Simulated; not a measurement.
# CN on Al(100), ontop start, 2x2 cell: photoemission fingerprints, part 2 of 5

Aim: how the adsorbate changes the work function, the valence spectrum and the core levels in CN on Al(100), ontop start, 2x2 cell.

DFT, PBE, plane-wave PAW, default files, scalar-relativistic.

So far, work function, upper face (eV): step 2 (the clean face) 4.27.

## 3. Relaxation

System of this step: Al20CN. The cell holds 22 atoms: 1 N, 1 C and 20 Al. Its edges and angles: a = 5.713 Å, b = 5.713 Å, c = 26.210 Å, α = 90.0°, β = 90.0°, γ = 90.0°. It derives from Al. How the cell was made: adsorbate; added: CN; site: ontop; coverage 0.25 monolayer; cell: 2x2; on one face. Regions: ad, 2 atoms (1 N and 1 C); L1, 4 atoms (4 Al); L2, 4 atoms (4 Al); L3, 4 atoms (4 Al); rest, 8 atoms (8 Al). Vacuum lies along c.

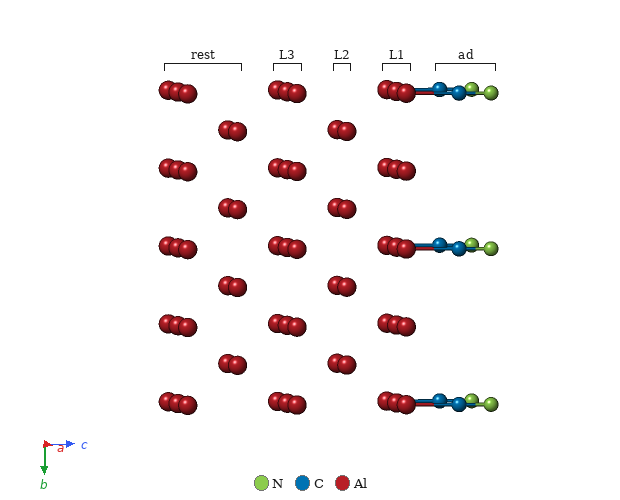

The cell of this step (nitrogen green, carbon blue, aluminium red). 1×2×1 cells are drawn. Some periodic images of atoms are drawn too.

Levels and vacuum steps follow bond lengths, so the atoms are relaxed first. 12 atoms are held to stand for the bulk. A dipole correction cancels the field between unlike faces.

Input file input.yaml:

```yaml
crystal:
  lattice:
    - [5.713422792, 0.0, 0.0]
    - [0.0, 5.713422792, 0.0]
    - [0.0, 0.0, 26.21]
  atoms:
    - { symbol: "N", position: [0.003146553, 0.0, 0.713849676] }
    - { symbol: C, position: [0.00031123, 0.0, 0.668828691] }
    - { symbol: Al, position: [0.0, 0.0, 0.594429607] }
    - { symbol: Al, position: [0.5, 0.0, 0.594429607] }
    - { symbol: Al, position: [0.0, 0.5, 0.594429607] }
    - { symbol: Al, position: [0.5, 0.5, 0.594429607] }
    - { symbol: Al, position: [0.25, 0.25, 0.517359786] }
    - { symbol: Al, position: [0.75, 0.25, 0.517359786] }
    - { symbol: Al, position: [0.25, 0.75, 0.517359786] }
    - { symbol: Al, position: [0.75, 0.75, 0.517359786] }
    - { symbol: Al, position: [0.0, 0.0, 0.440289966] }
    - { symbol: Al, position: [0.5, 0.0, 0.440289966] }
    - { symbol: Al, position: [0.0, 0.5, 0.440289966] }
    - { symbol: Al, position: [0.5, 0.5, 0.440289966] }
    - { symbol: Al, position: [0.25, 0.25, 0.363220145] }
    - { symbol: Al, position: [0.75, 0.25, 0.363220145] }
    - { symbol: Al, position: [0.25, 0.75, 0.363220145] }
    - { symbol: Al, position: [0.75, 0.75, 0.363220145] }
    - { symbol: Al, position: [0.0, 0.0, 0.286150324] }
    - { symbol: Al, position: [0.5, 0.0, 0.286150324] }
    - { symbol: Al, position: [0.0, 0.5, 0.286150324] }
    - { symbol: Al, position: [0.5, 0.5, 0.286150324] }
kpoints:
  mp_grid: { grid: [6, 6, 1] }
scf:
  occupations: { method: fermi_dirac, width: 0.05 }
  n_extra_bands: 17
hamiltonian:
  xc: pbe
  pseudopotentials: { kind: paw }
output:
  forces: true
  write_potential: true
  volumetric_format: []
efield:
  axis: 3
  dipole_correction: true
relax:
  f_tol: 0.03
  max_steps: 45
  constraints: [{ sites: [10, 11, 12, 13, 14, 15, 16, 17, 18, 19, 20, 21] }]
```

Run with:

```console
dft run input.yaml --threads 4 --pin off --max-ram 12288MiB --backend cpu --events-out ev --progress --plain --runs-dir out
```

Numbers of over 12 decimals in the logs are rounded to 6 here.

Log:

```text
[...]
Crystal: 22 atoms, lattice volume = 855.578 Å³
Basis set: ecut = 420 eV, 16819 PW (Γ), exchange–correlation on 80×80×360 points (8 copies of the dense FFT grid, shifted against one another)
Bands: 52, of which v1, the nominal top of the filled ones, is band 35 counted from 1 (34 counted from 0)
Symmetry: 2 space group operations
[...]
k-points: 16 of 36 (time reversal used)
[...]
SCF iter   1: F=—  HF=-11379.892056 eV  |F-HF|=—  |Δ(HF+E_count)|=         —  Δρ=1.94e-3  dr2=3.02e-1  ethr=1.77e-3  p=-0.510 e·Å  D=-1.08e-1 V/Å  ΔV_dip=2.83 eV  dr2_dipole=9.10e-2  V_vac-E_F(+/−)=7.04/4.22 eV  ⟨swp⟩=8.3  Hψ=4987  notcnv=0  defer=27
[...]
SCF iter   6: F=-11379.865721 eV  HF=-11379.865727 eV  |F-HF|=6.35e-6  |Δ(HF+E_count)|=   1.36e-5  Δρ=3.15e-5  dr2=1.20e-5  ethr=3.26e-8  p=-0.462 e·Å  D=-9.77e-2 V/Å  ΔV_dip=2.56 eV  dr2_dipole=9.77e-8  V_vac-E_F(+/−)=6.86/4.30 eV  ⟨swp⟩=12.8  Hψ=8020  notcnv=0
SCF 1 converged in 6 iterations: F = -11379.865721 eV  dr2 = 1.20e-5
[...]
relax step   1: F+E_penalty+E_count = -11379.86572057 eV  Δ(F+E_penalty+E_count) = +0.000e0 eV  max|allowed force component| = 8.967e-1 eV/Å  Δτ_max = 0.0000 Å  (6 SCF iters, dr2 threshold 2.25e-5 eV, accepted)
[...]
SCF iter   6: F=-11379.876944 eV  HF=-11379.876944 eV  |F-HF|=1.22e-8  |Δ(HF+E_count)|=   7.45e-7  Δρ=6.54e-6  dr2=4.00e-7  ethr=1.66e-8  p=-0.457 e·Å  D=-9.67e-2 V/Å  ΔV_dip=2.53 eV  dr2_dipole=1.12e-8  V_vac-E_F(+/−)=6.83/4.30 eV  ⟨swp⟩=13.7  Hψ=7700  notcnv=0
SCF 2 converged in 6 iterations: F = -11379.876944 eV  dr2 = 4.00e-7
relax step   2: F+E_penalty+E_count = -11379.87694361 eV  Δ(F+E_penalty+E_count) = -1.122e-2 eV  max|allowed force component| = 7.189e-2 eV/Å  Δτ_max = 0.0637 Å  (6 SCF iters, dr2 threshold 5.03e-5 eV, accepted)
SCF iter   1: F=—  HF=-11379.876663 eV  |F-HF|=—  |Δ(HF+E_count)|=         —  Δρ=9.45e-4  dr2=3.52e-3  ethr=2.21e-5  p=-0.457 e·Å  D=-9.67e-2 V/Å  ΔV_dip=2.53 eV  dr2_dipole=8.61e-8  V_vac-E_F(+/−)=6.83/4.30 eV  ⟨swp⟩=3.1  Hψ=1881  notcnv=0  defer=69
[...]
SCF iter   6: F=-11379.877186 eV  HF=-11379.877186 eV  |F-HF|=3.62e-8  |Δ(HF+E_count)|=   9.64e-8  Δρ=1.26e-6  dr2=2.62e-8  ethr=1.45e-10  p=-0.456 e·Å  D=-9.64e-2 V/Å  ΔV_dip=2.53 eV  dr2_dipole=2.28e-9  V_vac-E_F(+/−)=6.82/4.30 eV  ⟨swp⟩=11.9  Hψ=6533  notcnv=0
SCF 3 converged in 6 iterations: F = -11379.877186 eV  dr2 = 2.62e-8
relax step   3: F+E_penalty+E_count = -11379.87718570 eV  Δ(F+E_penalty+E_count) = -2.421e-4 eV  max|allowed force component| = 1.830e-2 eV/Å  Δτ_max = 0.0125 Å  (6 SCF iters, accepted)
NSCF: frozen V_eff on 16 k-points
[...]
WARN: The output density's exchange-correlation potential varies sharply where the density is thin. Do not read a vacuum level from v_tot or v_xc, or from such a field of the output density. On a cell that repeats whose density bears no net charge and no dipole along the vacuum's axis use v_es (v_loc + v_h of the components); under efield.dipole_correction with no amplitude use v_es + v_field, which holds any externa [...]
SCF converged after 6 iterations
Free energy (F): -11379.877186 eV
[...]
Internal energy: -11379.801092 eV  (E = F + TS)
E sigma→0 (E₀):  -11379.839139 eV
Entropy (-TS):   -0.076094 eV (-3.459 meV/atom)
Fermi energy:    -0.112861 eV
Dipole field:    D = -0.096337 V/Å  (p = -0.455501 e·Å, saw-weighted, corrected)
Work function:   Φ+ = 6.8229 eV   Φ− = 4.2979 eV
[...]
--- Forces (eV/Å), atoms counted from 1 ---
  atom   1  N     -0.00677662     0.00000000     0.01829580
  atom   2  C      0.01127521     0.00000000    -0.01139569
  atom   3  Al    -0.00459996     0.00000000    -0.01393639
  atom   4  Al    -0.00001795     0.00000000     0.00262499
  atom   5  Al     0.00004215     0.00000000     0.00262358
  atom   6  Al    -0.00001427     0.00000000     0.00111798
  atom   7  Al    -0.00254610    -0.00268627     0.00198844
  atom   8  Al     0.00254220    -0.00240118     0.00160631
  atom   9  Al    -0.00254610     0.00268627     0.00198844
  atom  10  Al     0.00254220     0.00240118     0.00160631
  atom  11  Al     0.00007120     0.00000000     0.10524434
  atom  12  Al     0.00008006     0.00000000    -0.02387390
  atom  13  Al    -0.00019040     0.00000000    -0.02387733
  atom  14  Al     0.00009784     0.00000000    -0.12275311
  atom  15  Al    -0.00882023    -0.00880700     0.10941143
  atom  16  Al     0.00877568    -0.00878684     0.10939710
  atom  17  Al    -0.00882023     0.00880700     0.10941143
  atom  18  Al     0.00877568     0.00878684     0.10939710
  atom  19  Al    -0.00005789     0.00000000    -0.07709012
  atom  20  Al     0.00005835     0.00000000    -0.08104083
  atom  21  Al    -0.00001422     0.00000000    -0.08104264
  atom  22  Al     0.00005071     0.00000000    -0.13981034
  max |Σ_I F_I| component: 1.07e-4 eV/Å
--- Band table (eV; the first three rows and the last of 16) ---
  k-point 0: bands = [... 31 lower, -1.3180, -1.2809, -0.6399, -0.4352, -0.4352, -0.1940, -0.0008, 0.4545, ... 13 higher]
  k-point 1: bands = [... 31 lower, -1.1302, -0.7510, -0.4357, -0.3362, -0.2550, 0.3352, 0.3670, 0.6844, ... 13 higher]
  k-point 2: bands = [... 31 lower, -1.0600, -0.6785, -0.3610, -0.1223, 0.0998, 0.7864, 1.1450, 1.1706, ... 13 higher]
  k-point 15: bands = [... 31 lower, 0.0411, 0.2111, 0.2134, 0.2352, 0.2352, 0.7364, 0.8397, 0.8538, ... 13 higher]
--- Relaxed structure (3 steps of the walk, 3 accepted, 0 SCFs on fresh bases) ---
  F+E_penalty+E_count = -11379.87718570 eV   max|allowed force component| = 1.830e-2 eV/Å
  atoms:
    - { symbol: N, position: [0.00265052, 0.0, 0.711968] }
    - { symbol: C, position: [0.000473904, 0.0, 0.667283] }
    - { symbol: Al, position: [-4.44881922613264e-5, 0.0, 0.592839] }
    - { symbol: Al, position: [0.499968, 0.0, 0.593645] }
    - { symbol: Al, position: [2.4111163559945403e-5, 0.500000, 0.593645] }
    - { symbol: Al, position: [0.500044, 0.500000, 0.596901] }
    - { symbol: Al, position: [0.251492, 0.251483, 0.517375] }
    - { symbol: Al, position: [0.748526, 0.251483, 0.517375] }
    - { symbol: Al, position: [0.251492, 0.748517, 0.517375] }
    - { symbol: Al, position: [0.748526, 0.748517, 0.517375] }
    - { symbol: Al, position: [0.0, 0.0, 0.440290] }
    - { symbol: Al, position: [0.500000, 0.0, 0.440290] }
    - { symbol: Al, position: [0.0, 0.500000, 0.440290] }
    - { symbol: Al, position: [0.500000, 0.500000, 0.440290] }
    - { symbol: Al, position: [0.250000, 0.250000, 0.363220] }
    - { symbol: Al, position: [0.75, 0.250000, 0.363220] }
    - { symbol: Al, position: [0.250000, 0.75, 0.363220] }
    - { symbol: Al, position: [0.75, 0.75, 0.363220] }
    - { symbol: Al, position: [0.0, 0.0, 0.286150324] }
    - { symbol: Al, position: [0.500000, 0.0, 0.286150324] }
    - { symbol: Al, position: [0.0, 0.500000, 0.286150324] }
    - { symbol: Al, position: [0.500000, 0.500000, 0.286150324] }
```

Run time: 50 s. Hardware: 4 threads of Arm Neoverse V1, shared host; peak memory 1.6 GiB; 3.3 min of CPU time.

This run has no spin polarisation although its electron count is odd.

Step by step:

| step | energy less that of the first step (eV) | largest force component (eV/Å) |
| --- | --- | --- |
| 1 | 0.0000 | 0.8967 |
| 2 | -0.0112 | 0.0719 |
| 3 | -0.0115 | 0.0183 |

The run keeps the 2 symmetry operations that it works with, so distortions that break them were not tested.

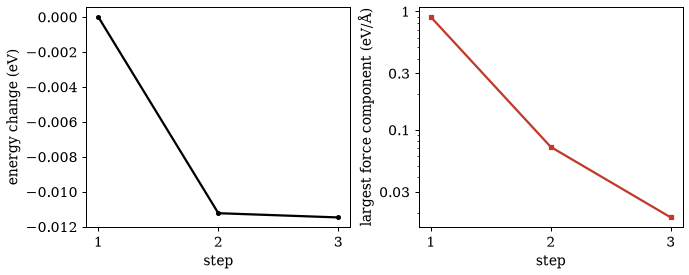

Energy and largest force along the relaxation.

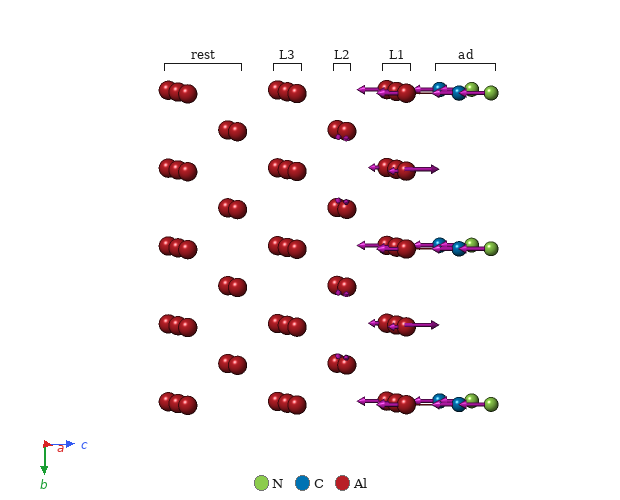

Displacements in the relaxation, exaggerated; the longest in the cell stands for 0.06 Å. 1×2×1 cells are drawn. Some periodic images of atoms are drawn too.

The atoms that moved most (Å):

| atom | dx | dy | dz | length |
| --- | --- | --- | --- | --- |
| Al6 | 0.000 | 0.000 | 0.065 | 0.065 |
| N1 | -0.003 | 0.000 | -0.049 | 0.049 |
| Al3 | 0.000 | 0.000 | -0.042 | 0.042 |
| C2 | 0.001 | 0.000 | -0.041 | 0.041 |
| Al4 | 0.000 | 0.000 | -0.021 | 0.021 |
| Al5 | 0.000 | 0.000 | -0.021 | 0.021 |
| Al9 | 0.009 | -0.008 | 0.000 | 0.012 |
| Al7 | 0.009 | 0.008 | 0.000 | 0.012 |

Numbers from this step:

| Property | Result |
| --- | --- |
| free energy | -11379.8772 eV |
| energy at zero smearing | -11379.8391 eV |
| smearing term TS | 0.07609 eV |
| Fermi energy | -0.1129 eV |
| symmetry operations | 2 |
| work function, upper face | 6.823 eV |
| work function, lower face | 4.298 eV |

The relaxation ends 0.5 meV an atom lower, with a largest force component of 0.018 eV/Å on the free atoms. For the work function, upper face, step 2 gave 4.27 eV; this run, with 22 atoms, gives 6.82 eV (+60 %).

(Continued in part 3 of 5.)

[Logs are printed without paths, hosts, clocks, repeated set-up lines and the standing remarks that a program may print on its own settings, such as how far it seeks lower states.]

[Hosts, paths, dates, database ids (printed as entryN), source tags and the programs' standing remarks are cut or masked in the printed files.]

[Maps of the electrostatic potential energy from the program leave out the sawtooth potential of an applied field or a dipole correction, so their vacuum need not be flat; work functions include it.]
